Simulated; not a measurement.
## Molecular dynamics, with input and output: C2H8BN (part 1 of 5)

- system: C2H8BN
- method: RKS B3LYP-D4/def2-SVP

It belongs to a series of runs on one base structure; here: dynamics from the start.

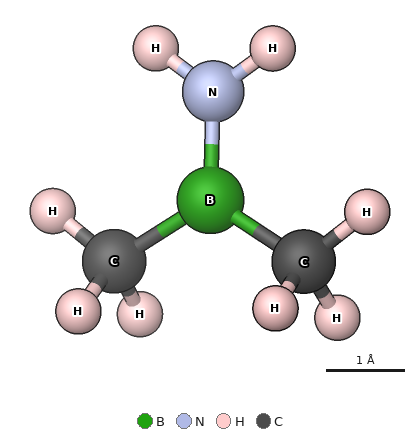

Figure 1. The starting structure (ball-and-stick view, seen at a tilt). Bond lengths as drawn: B–C 1.59 Å, B–N 1.40 Å, C–H 1.10 to 1.11 Å and H–N 1.01 Å.

**Input file**
```yaml
crystal:
  periodic: [false, false, false]
  atoms:
    - { symbol: B, position_ang: [0.000619, -0.012787, 0.047057] }
    - { symbol: "N", position_ang: [0.008964, -0.112898, 1.445018] }
    - { symbol: H, position_ang: [-0.828889, -0.248388, 1.998729] }
    - { symbol: H, position_ang: [0.854324, -0.056307, 2.000878] }
    - { symbol: C, position_ang: [1.364041, 0.194846, -0.737657] }
    - { symbol: H, position_ang: [1.535397, -0.644424, -1.436731] }
    - { symbol: H, position_ang: [1.317881, 1.102636, -1.366343] }
    - { symbol: H, position_ang: [2.253946, 0.278212, -0.090784] }
    - { symbol: C, position_ang: [-1.371238, -0.109943, -0.744032] }
    - { symbol: H, position_ang: [-2.255667, -0.272267, -0.105186] }
    - { symbol: H, position_ang: [-1.544282, 0.811678, -1.32902] }
    - { symbol: H, position_ang: [-1.335095, -0.930457, -1.483428] }
basis:
  gaussian: { orbitals: def2-SVP }
hamiltonian:
  xc: b3lyp
  dispersion: d4
md:
  timestep: 0.5
  n_steps: 500
  ensemble: nvt_nose_hoover
  temperature: 300.0
  initial_velocities: maxwell_boltzmann
  seed: 688741
  nose_hoover: { tau: 100.0, chain_length: 5 }
```

Command:
```bash
dft run input.yaml --threads 2 --pin off --max-ram 3072MiB --backend cpu --events-out ev --progress --plain --runs-dir out
```

**The program's output**
```
Engine: dft, aarch64-unknown-linux-gnu
Functional definition: B3LYP
  parameter a0 = 0.2
  parameter ax = 0.72
  parameter ac = 0.81
  exchange = (1 - a0 - ax)*slater_x + ax*b88_x + a0*exact_x
  correlation = (1 - ac)*vwn_rpa_c + ac*lyp_c
1095 factors; integrals over basis functions are off by at most 3.0e-4 eV
mean field evaluation 1: about -4357.2970 eV, gradient 7.4e1 eV
mean field evaluation 2: about -4349.7475 eV, gradient 9.0e1 eV
mean field evaluation 4: about -4369.7484 eV, gradient 4.5e0 eV
mean field evaluation 8: about -4369.7951 eV, gradient 1.3e-1 eV
mean field -4369.79511894 eV, -160.5870086673 hartree, gradient 3.9e-5 eV, S^2 0.000000; 0 other end points of the search recorded, 0 dependent functions left out
the calculation of the forces begins
reference -4369.79535153 eV, -160.5870172152 hartree; 16, 16 occupied and 80, 80 virtual orbitals, 1095 factors
md step     0: t =     0.00 fs  T =   300.0 K  F+E_penalty+E_count = -4370.08197875 eV  E_kin = 0.387780 eV  conserved = -4369.69419876 eV  (24 SCF iters)
these checks for a lower state are left out or cut short: starts, cluster_reference, orbital_swaps, neighbouring_geometries, increment
1095 factors; integrals over basis functions are off by at most 3.3e-4 eV
mean field evaluation 16: about -4369.7753 eV, gradient 1.2e0 eV
mean field -4369.78015530 eV, -160.5864587639 hartree, gradient 5.5e-5 eV, S^2 0.000000; 0 other end points of the search recorded, 0 dependent functions left out
the calculation of the forces begins
reference -4369.78038806 eV, -160.5864673177 hartree; 16, 16 occupied and 80, 80 virtual orbitals, 1095 factors
md step     1: t =     0.50 fs  T =   288.8 K  F+E_penalty+E_count = -4370.06706603 eV  E_kin = 0.373273 eV  conserved = -4369.69379292 eV  (23 SCF iters, 3 dispersion substeps)
[... from here on the SCF iterations and repeated set-up lines of each step are left out, up to the last step ...]
md step     2: t =     1.00 fs  T =   259.1 K  F+E_penalty+E_count = -4370.02796053 eV  E_kin = 0.334957 eV  conserved = -4369.69300406 eV  (23 SCF iters, 3 dispersion substeps)
md step     3: t =     1.50 fs  T =   220.2 K  F+E_penalty+E_count = -4369.97670688 eV  E_kin = 0.284586 eV  conserved = -4369.69212492 eV  (23 SCF iters, 3 dispersion substeps)
md step     4: t =     2.00 fs  T =   182.3 K  F+E_penalty+E_count = -4369.92701788 eV  E_kin = 0.235626 eV  conserved = -4369.69140144 eV  (24 SCF iters, 3 dispersion substeps)
md step     5: t =     2.50 fs  T =   154.2 K  F+E_penalty+E_count = -4369.89030606 eV  E_kin = 0.199327 eV  conserved = -4369.69099813 eV  (24 SCF iters, 3 dispersion substeps)
md step     6: t =     3.00 fs  T =   140.8 K  F+E_penalty+E_count = -4369.87297341 eV  E_kin = 0.182012 eV  conserved = -4369.69099238 eV  (23 SCF iters, 3 dispersion substeps)
md step     7: t =     3.50 fs  T =   142.2 K  F+E_penalty+E_count = -4369.87513401 eV  E_kin = 0.183809 eV  conserved = -4369.69137291 eV  (24 SCF iters, 3 dispersion substeps)
md step     8: t =     4.00 fs  T =   153.8 K  F+E_penalty+E_count = -4369.89082371 eV  E_kin = 0.198859 eV  conserved = -4369.69203541 eV  (23 SCF iters, 3 dispersion substeps)
md step     9: t =     4.50 fs  T =   167.9 K  F+E_penalty+E_count = -4369.90974990 eV  E_kin = 0.217070 eV  conserved = -4369.69278027 eV  (23 SCF iters, 3 dispersion substeps)
md step    10: t =     5.00 fs  T =   175.9 K  F+E_penalty+E_count = -4369.92054908 eV  E_kin = 0.227352 eV  conserved = -4369.69333419 eV  (23 SCF iters, 3 dispersion substeps)
md step    11: t =     5.50 fs  T =   171.6 K  F+E_penalty+E_count = -4369.91509665 eV  E_kin = 0.221844 eV  conserved = -4369.69343215 eV  (23 SCF iters, 3 dispersion substeps)
md step    12: t =     6.00 fs  T =   154.5 K  F+E_penalty+E_count = -4369.89249387 eV  E_kin = 0.199746 eV  conserved = -4369.69297069 eV  (23 SCF iters, 3 dispersion substeps)
md step    13: t =     6.50 fs  T =   130.4 K  F+E_penalty+E_count = -4369.86041603 eV  E_kin = 0.168540 eV  conserved = -4369.69214152 eV  (24 SCF iters, 3 dispersion substeps)
md step    14: t =     7.00 fs  T =   109.0 K  F+E_penalty+E_count = -4369.83199795 eV  E_kin = 0.140931 eV  conserved = -4369.69137303 eV  (23 SCF iters, 3 dispersion substeps)
md step    15: t =     7.50 fs  T =    99.5 K  F+E_penalty+E_count = -4369.81931074 eV  E_kin = 0.128610 eV  conserved = -4369.69104540 eV  (24 SCF iters, 3 dispersion substeps)
md step    16: t =     8.00 fs  T =   105.8 K  F+E_penalty+E_count = -4369.82760010 eV  E_kin = 0.136747 eV  conserved = -4369.69124107 eV  (24 SCF iters, 3 dispersion substeps)
md step    17: t =     8.50 fs  T =   125.8 K  F+E_penalty+E_count = -4369.85389823 eV  E_kin = 0.162565 eV  conserved = -4369.69177466 eV  (23 SCF iters, 3 dispersion substeps)
md step    18: t =     9.00 fs  T =   153.1 K  F+E_penalty+E_count = -4369.88971898 eV  E_kin = 0.197840 eV  conserved = -4369.69239102 eV  (23 SCF iters, 3 dispersion substeps)
md step    19: t =     9.50 fs  T =   180.1 K  F+E_penalty+E_count = -4369.92503916 eV  E_kin = 0.232747 eV  conserved = -4369.69289229 eV  (23 SCF iters, 3 dispersion substeps)
md step    20: t =    10.00 fs  T =   200.4 K  F+E_penalty+E_count = -4369.95153357 eV  E_kin = 0.259079 eV  conserved = -4369.69316091 eV  (24 SCF iters, 3 dispersion substeps)
md step    21: t =    10.50 fs  T =   210.6 K  F+E_penalty+E_count = -4369.96453027 eV  E_kin = 0.272198 eV  conserved = -4369.69315799 eV  (23 SCF iters, 3 dispersion substeps)
md step    22: t =    11.00 fs  T =   210.2 K  F+E_penalty+E_count = -4369.96366243 eV  E_kin = 0.271691 eV  conserved = -4369.69292329 eV  (23 SCF iters, 3 dispersion substeps)
md step    23: t =    11.50 fs  T =   201.7 K  F+E_penalty+E_count = -4369.95225782 eV  E_kin = 0.260778 eV  conserved = -4369.69255954 eV  (23 SCF iters, 3 dispersion substeps)
md step    24: t =    12.00 fs  T =   189.3 K  F+E_penalty+E_count = -4369.93573473 eV  E_kin = 0.244741 eV  conserved = -4369.69219887 eV  (23 SCF iters, 3 dispersion substeps)
md step    25: t =    12.50 fs  T =   177.1 K  F+E_penalty+E_count = -4369.91953806 eV  E_kin = 0.228903 eV  conserved = -4369.69196212 eV  (23 SCF iters, 3 dispersion substeps)
md step    26: t =    13.00 fs  T =   167.7 K  F+E_penalty+E_count = -4369.90726597 eV  E_kin = 0.216793 eV  conserved = -4369.69191935 eV  (23 SCF iters, 3 dispersion substeps)
md step    27: t =    13.50 fs  T =   161.8 K  F+E_penalty+E_count = -4369.89962172 eV  E_kin = 0.209132 eV  conserved = -4369.69205506 eV  (23 SCF iters, 3 dispersion substeps)
md step    28: t =    14.00 fs  T =   157.9 K  F+E_penalty+E_count = -4369.89470074 eV  E_kin = 0.204128 eV  conserved = -4369.69225788 eV  (23 SCF iters, 3 dispersion substeps)
md step    29: t =    14.50 fs  T =   154.1 K  F+E_penalty+E_count = -4369.88971613 eV  E_kin = 0.199160 eV  conserved = -4369.69236317 eV  (23 SCF iters, 3 dispersion substeps)
md step    30: t =    15.00 fs  T =   149.4 K  F+E_penalty+E_count = -4369.88343435 eV  E_kin = 0.193100 eV  conserved = -4369.69226528 eV  (23 SCF iters, 3 dispersion substeps)
md step    31: t =    15.50 fs  T =   145.2 K  F+E_penalty+E_count = -4369.87761413 eV  E_kin = 0.187628 eV  conserved = -4369.69204119 eV  (24 SCF iters, 3 dispersion substeps)
md step    32: t =    16.00 fs  T =   143.9 K  F+E_penalty+E_count = -4369.87573112 eV  E_kin = 0.185975 eV  conserved = -4369.69193881 eV  (24 SCF iters, 3 dispersion substeps)
md step    33: t =    16.50 fs  T =   146.6 K  F+E_penalty+E_count = -4369.87933274 eV  E_kin = 0.189496 eV  conserved = -4369.69215289 eV  (23 SCF iters, 3 dispersion substeps)
md step    34: t =    17.00 fs  T =   151.0 K  F+E_penalty+E_count = -4369.88529561 eV  E_kin = 0.195169 eV  conserved = -4369.69258390 eV  (24 SCF iters, 3 dispersion substeps)
md step    35: t =    17.50 fs  T =   152.4 K  F+E_penalty+E_count = -4369.88733108 eV  E_kin = 0.197054 eV  conserved = -4369.69288346 eV  (23 SCF iters, 3 dispersion substeps)
md step    36: t =    18.00 fs  T =   147.8 K  F+E_penalty+E_count = -4369.88104553 eV  E_kin = 0.191037 eV  conserved = -4369.69276729 eV  (23 SCF iters, 3 dispersion substeps)
md step    37: t =    18.50 fs  T =   138.3 K  F+E_penalty+E_count = -4369.86811304 eV  E_kin = 0.178760 eV  conserved = -4369.69226165 eV  (23 SCF iters, 3 dispersion substeps)
md step    38: t =    19.00 fs  T =   129.5 K  F+E_penalty+E_count = -4369.85597025 eV  E_kin = 0.167358 eV  conserved = -4369.69166623 eV  (23 SCF iters, 3 dispersion substeps)
md step    39: t =    19.50 fs  T =   127.9 K  F+E_penalty+E_count = -4369.85345457 eV  E_kin = 0.165334 eV  conserved = -4369.69131924 eV  (23 SCF iters, 3 dispersion substeps)
md step    40: t =    20.00 fs  T =   137.5 K  F+E_penalty+E_count = -4369.86576177 eV  E_kin = 0.177734 eV  conserved = -4369.69137961 eV  (23 SCF iters, 3 dispersion substeps)
md step    41: t =    20.50 fs  T =   157.6 K  F+E_penalty+E_count = -4369.89195532 eV  E_kin = 0.203710 eV  conserved = -4369.69177412 eV  (25 SCF iters, 3 dispersion substeps)
md step    42: t =    21.00 fs  T =   183.6 K  F+E_penalty+E_count = -4369.92591278 eV  E_kin = 0.237349 eV  conserved = -4369.69230192 eV  (24 SCF iters, 3 dispersion substeps)
md step    43: t =    21.50 fs  T =   209.3 K  F+E_penalty+E_count = -4369.95928143 eV  E_kin = 0.270490 eV  conserved = -4369.69277639 eV  (23 SCF iters, 3 dispersion substeps)
md step    44: t =    22.00 fs  T =   228.6 K  F+E_penalty+E_count = -4369.98437100 eV  E_kin = 0.295536 eV  conserved = -4369.69309873 eV  (23 SCF iters, 3 dispersion substeps)
md step    45: t =    22.50 fs  T =   237.6 K  F+E_penalty+E_count = -4369.99583399 eV  E_kin = 0.307156 eV  conserved = -4369.69324284 eV  (23 SCF iters, 3 dispersion substeps)
md step    46: t =    23.00 fs  T =   234.4 K  F+E_penalty+E_count = -4369.99127106 eV  E_kin = 0.302948 eV  conserved = -4369.69319715 eV  (23 SCF iters, 3 dispersion substeps)
md step    47: t =    23.50 fs  T =   219.5 K  F+E_penalty+E_count = -4369.97154149 eV  E_kin = 0.283787 eV  conserved = -4369.69292811 eV  (23 SCF iters, 3 dispersion substeps)
md step    48: t =    24.00 fs  T =   196.7 K  F+E_penalty+E_count = -4369.94124700 eV  E_kin = 0.254286 eV  conserved = -4369.69241379 eV  (23 SCF iters, 3 dispersion substeps)
md step    49: t =    24.50 fs  T =   172.4 K  F+E_penalty+E_count = -4369.90884331 eV  E_kin = 0.222803 eV  conserved = -4369.69174551 eV  (23 SCF iters, 3 dispersion substeps)
md step    50: t =    25.00 fs  T =   154.5 K  F+E_penalty+E_count = -4369.88495492 eV  E_kin = 0.199694 eV  conserved = -4369.69119380 eV  (23 SCF iters, 3 dispersion substeps)
md step    51: t =    25.50 fs  T =   149.4 K  F+E_penalty+E_count = -4369.87811585 eV  E_kin = 0.193169 eV  conserved = -4369.69109601 eV  (23 SCF iters, 3 dispersion substeps)
md step    52: t =    26.00 fs  T =   158.2 K  F+E_penalty+E_count = -4369.88974104 eV  E_kin = 0.204527 eV  conserved = -4369.69158837 eV  (24 SCF iters, 3 dispersion substeps)
md step    53: t =    26.50 fs  T =   175.1 K  F+E_penalty+E_count = -4369.91219172 eV  E_kin = 0.226363 eV  conserved = -4369.69245160 eV  (24 SCF iters, 3 dispersion substeps)
md step    54: t =    27.00 fs  T =   190.1 K  F+E_penalty+E_count = -4369.93209019 eV  E_kin = 0.245733 eV  conserved = -4369.69325786 eV  (23 SCF iters, 3 dispersion substeps)
md step    55: t =    27.50 fs  T =   193.7 K  F+E_penalty+E_count = -4369.93680420 eV  E_kin = 0.250352 eV  conserved = -4369.69364975 eV  (23 SCF iters, 3 dispersion substeps)
md step    56: t =    28.00 fs  T =   181.1 K  F+E_penalty+E_count = -4369.92004284 eV  E_kin = 0.234047 eV  conserved = -4369.69348824 eV  (23 SCF iters, 3 dispersion substeps)
md step    57: t =    28.50 fs  T =   154.0 K  F+E_penalty+E_count = -4369.88418105 eV  E_kin = 0.199099 eV  conserved = -4369.69284258 eV  (23 SCF iters, 3 dispersion substeps)
md step    58: t =    29.00 fs  T =   120.2 K  F+E_penalty+E_count = -4369.83925594 eV  E_kin = 0.155308 eV  conserved = -4369.69193255 eV  (24 SCF iters, 3 dispersion substeps)
md step    59: t =    29.50 fs  T =    90.2 K  F+E_penalty+E_count = -4369.79948009 eV  E_kin = 0.116568 eV  conserved = -4369.69107270 eV  (24 SCF iters, 3 dispersion substeps)
md step    60: t =    30.00 fs  T =    74.3 K  F+E_penalty+E_count = -4369.77826586 eV  E_kin = 0.095985 eV  conserved = -4369.69058283 eV  (24 SCF iters, 3 dispersion substeps)
md step    61: t =    30.50 fs  T =    78.1 K  F+E_penalty+E_count = -4369.78323872 eV  E_kin = 0.101015 eV  conserved = -4369.69066061 eV  (24 SCF iters, 3 dispersion substeps)
md step    62: t =    31.00 fs  T =   101.0 K  F+E_penalty+E_count = -4369.81318387 eV  E_kin = 0.130498 eV  conserved = -4369.69128623 eV  (24 SCF iters, 3 dispersion substeps)
md step    63: t =    31.50 fs  T =   135.3 K  F+E_penalty+E_count = -4369.85834294 eV  E_kin = 0.174933 eV  conserved = -4369.69223052 eV  (25 SCF iters, 3 dispersion substeps)
md step    64: t =    32.00 fs  T =   170.1 K  F+E_penalty+E_count = -4369.90395502 eV  E_kin = 0.219913 eV  conserved = -4369.69315371 eV  (23 SCF iters, 3 dispersion substeps)
md step    65: t =    32.50 fs  T =   194.4 K  F+E_penalty+E_count = -4369.93557287 eV  E_kin = 0.251314 eV  conserved = -4369.69372409 eV  (23 SCF iters, 3 dispersion substeps)
md step    66: t =    33.00 fs  T =   201.5 K  F+E_penalty+E_count = -4369.94428770 eV  E_kin = 0.260420 eV  conserved = -4369.69372047 eV  (23 SCF iters, 3 dispersion substeps)
md step    67: t =    33.50 fs  T =   191.3 K  F+E_penalty+E_count = -4369.93016197 eV  E_kin = 0.247276 eV  conserved = -4369.69312915 eV  (23 SCF iters, 3 dispersion substeps)
md step    68: t =    34.00 fs  T =   170.8 K  F+E_penalty+E_count = -4369.90233055 eV  E_kin = 0.220730 eV  conserved = -4369.69220819 eV  (23 SCF iters, 3 dispersion substeps)
md step    69: t =    34.50 fs  T =   150.4 K  F+E_penalty+E_count = -4369.87493420 eV  E_kin = 0.194461 eV  conserved = -4369.69140875 eV  (23 SCF iters, 3 dispersion substeps)
md step    70: t =    35.00 fs  T =   139.6 K  F+E_penalty+E_count = -4369.86026063 eV  E_kin = 0.180390 eV  conserved = -4369.69110747 eV  (23 SCF iters, 3 dispersion substeps)
md step    71: t =    35.50 fs  T =   141.8 K  F+E_penalty+E_count = -4369.86305755 eV  E_kin = 0.183236 eV  conserved = -4369.69135498 eV  (23 SCF iters, 3 dispersion substeps)
md step    72: t =    36.00 fs  T =   154.4 K  F+E_penalty+E_count = -4369.87963963 eV  E_kin = 0.199594 eV  conserved = -4369.69189823 eV  (23 SCF iters, 3 dispersion substeps)
md step    73: t =    36.50 fs  T =   171.2 K  F+E_penalty+E_count = -4369.90153382 eV  E_kin = 0.221313 eV  conserved = -4369.69242906 eV  (23 SCF iters, 3 dispersion substeps)
md step    74: t =    37.00 fs  T =   185.7 K  F+E_penalty+E_count = -4369.92015817 eV  E_kin = 0.239984 eV  conserved = -4369.69277821 eV  (24 SCF iters, 3 dispersion substeps)
md step    75: t =    37.50 fs  T =   193.2 K  F+E_penalty+E_count = -4369.92962486 eV  E_kin = 0.249732 eV  conserved = -4369.69292238 eV  (24 SCF iters, 3 dispersion substeps)
md step    76: t =    38.00 fs  T =   191.8 K  F+E_penalty+E_count = -4369.92735898 eV  E_kin = 0.247931 eV  conserved = -4369.69289443 eV  (24 SCF iters, 3 dispersion substeps)
md step    77: t =    38.50 fs  T =   181.7 K  F+E_penalty+E_count = -4369.91372760 eV  E_kin = 0.234906 eV  conserved = -4369.69271749 eV  (24 SCF iters, 3 dispersion substeps)
md step    78: t =    39.00 fs  T =   165.2 K  F+E_penalty+E_count = -4369.89166662 eV  E_kin = 0.213567 eV  conserved = -4369.69239906 eV  (24 SCF iters, 3 dispersion substeps)
md step    79: t =    39.50 fs  T =   146.3 K  F+E_penalty+E_count = -4369.86642803 eV  E_kin = 0.189122 eV  conserved = -4369.69197234 eV  (24 SCF iters, 3 dispersion substeps)
md step    80: t =    40.00 fs  T =   130.2 K  F+E_penalty+E_count = -4369.84488971 eV  E_kin = 0.168344 eV  conserved = -4369.69154309 eV  (24 SCF iters, 3 dispersion substeps)
md step    81: t =    40.50 fs  T =   122.1 K  F+E_penalty+E_count = -4369.83380591 eV  E_kin = 0.157822 eV  conserved = -4369.69128824 eV  (24 SCF iters, 3 dispersion substeps)
md step    82: t =    41.00 fs  T =   124.8 K  F+E_penalty+E_count = -4369.83709974 eV  E_kin = 0.161339 eV  conserved = -4369.69137134 eV  (24 SCF iters, 3 dispersion substeps)
md step    83: t =    41.50 fs  T =   137.4 K  F+E_penalty+E_count = -4369.85349275 eV  E_kin = 0.177624 eV  conserved = -4369.69180941 eV  (23 SCF iters, 3 dispersion substeps)
md step    84: t =    42.00 fs  T =   155.0 K  F+E_penalty+E_count = -4369.87638877 eV  E_kin = 0.200299 eV  conserved = -4369.69240389 eV  (23 SCF iters, 3 dispersion substeps)
md step    85: t =    42.50 fs  T =   170.8 K  F+E_penalty+E_count = -4369.89691169 eV  E_kin = 0.220812 eV  conserved = -4369.69283622 eV  (24 SCF iters, 3 dispersion substeps)
md step    86: t =    43.00 fs  T =   180.2 K  F+E_penalty+E_count = -4369.90861221 eV  E_kin = 0.232916 eV  conserved = -4369.69289294 eV  (23 SCF iters, 3 dispersion substeps)
md step    87: t =    43.50 fs  T =   182.3 K  F+E_penalty+E_count = -4369.91057352 eV  E_kin = 0.235619 eV  conserved = -4369.69263201 eV  (23 SCF iters, 3 dispersion substeps)
md step    88: t =    44.00 fs  T =   179.8 K  F+E_penalty+E_count = -4369.90655901 eV  E_kin = 0.232406 eV  conserved = -4369.69231609 eV  (24 SCF iters, 3 dispersion substeps)
md step    89: t =    44.50 fs  T =   176.2 K  F+E_penalty+E_count = -4369.90120813 eV  E_kin = 0.227694 eV  conserved = -4369.69216054 eV  (24 SCF iters, 3 dispersion substeps)
md step    90: t =    45.00 fs  T =   173.1 K  F+E_penalty+E_count = -4369.89685422 eV  E_kin = 0.223810 eV  conserved = -4369.69216941 eV  (24 SCF iters, 3 dispersion substeps)
md step    91: t =    45.50 fs  T =   170.8 K  F+E_penalty+E_count = -4369.89333571 eV  E_kin = 0.220726 eV  conserved = -4369.69221182 eV  (24 SCF iters, 3 dispersion substeps)
md step    92: t =    46.00 fs  T =   168.4 K  F+E_penalty+E_count = -4369.88984022 eV  E_kin = 0.217729 eV  conserved = -4369.69218862 eV  (24 SCF iters, 3 dispersion substeps)
md step    93: t =    46.50 fs  T =   166.2 K  F+E_penalty+E_count = -4369.88643375 eV  E_kin = 0.214889 eV  conserved = -4369.69209696 eV  (24 SCF iters, 3 dispersion substeps)
md step    94: t =    47.00 fs  T =   165.0 K  F+E_penalty+E_count = -4369.88422006 eV  E_kin = 0.213257 eV  conserved = -4369.69199107 eV  (24 SCF iters, 3 dispersion substeps)
md step    95: t =    47.50 fs  T =   165.7 K  F+E_penalty+E_count = -4369.88458293 eV  E_kin = 0.214159 eV  conserved = -4369.69193179 eV  (24 SCF iters, 3 dispersion substeps)
md step    96: t =    48.00 fs  T =   168.9 K  F+E_penalty+E_count = -4369.88825631 eV  E_kin = 0.218293 eV  conserved = -4369.69196297 eV  (24 SCF iters, 3 dispersion substeps)
md step    97: t =    48.50 fs  T =   174.1 K  F+E_penalty+E_count = -4369.89463249 eV  E_kin = 0.225039 eV  conserved = -4369.69210184 eV  (25 SCF iters, 3 dispersion substeps)
md step    98: t =    49.00 fs  T =   179.7 K  F+E_penalty+E_count = -4369.90150412 eV  E_kin = 0.232216 eV  conserved = -4369.69232737 eV  (25 SCF iters, 3 dispersion substeps)
md step    99: t =    49.50 fs  T =   182.9 K  F+E_penalty+E_count = -4369.90541799 eV  E_kin = 0.236433 eV  conserved = -4369.69257277 eV  (24 SCF iters, 3 dispersion substeps)
md step   100: t =    50.00 fs  T =   181.1 K  F+E_penalty+E_count = -4369.90273175 eV  E_kin = 0.234140 eV  conserved = -4369.69273687 eV  (23 SCF iters, 3 dispersion substeps)
md step   101: t =    50.50 fs  T =   172.6 K  F+E_penalty+E_count = -4369.89118368 eV  E_kin = 0.223156 eV  conserved = -4369.69271915 eV  (23 SCF iters, 3 dispersion substeps)
md step   102: t =    51.00 fs  T =   157.9 K  F+E_penalty+E_count = -4369.87142311 eV  E_kin = 0.204162 eV  conserved = -4369.69246787 eV  (23 SCF iters, 3 dispersion substeps)
md step   103: t =    51.50 fs  T =   140.3 K  F+E_penalty+E_count = -4369.84774712 eV  E_kin = 0.181401 eV  conserved = -4369.69202320 eV  (23 SCF iters, 3 dispersion substeps)
md step   104: t =    52.00 fs  T =   125.3 K  F+E_penalty+E_count = -4369.82739741 eV  E_kin = 0.161967 eV  conserved = -4369.69153162 eV  (23 SCF iters, 3 dispersion substeps)
md step   105: t =    52.50 fs  T =   118.7 K  F+E_penalty+E_count = -4369.81819779 eV  E_kin = 0.153475 eV  conserved = -4369.69121921 eV  (23 SCF iters, 3 dispersion substeps)
```

Run time: the B3LYP-D4/def2-SVP dynamics run behind this (12 atoms in its input) needed 15 min of wall time on 2 threads of Arm Neoverse V1, with a peak memory of 0.19 GiB. The host was shared with other jobs. The program was a development build.
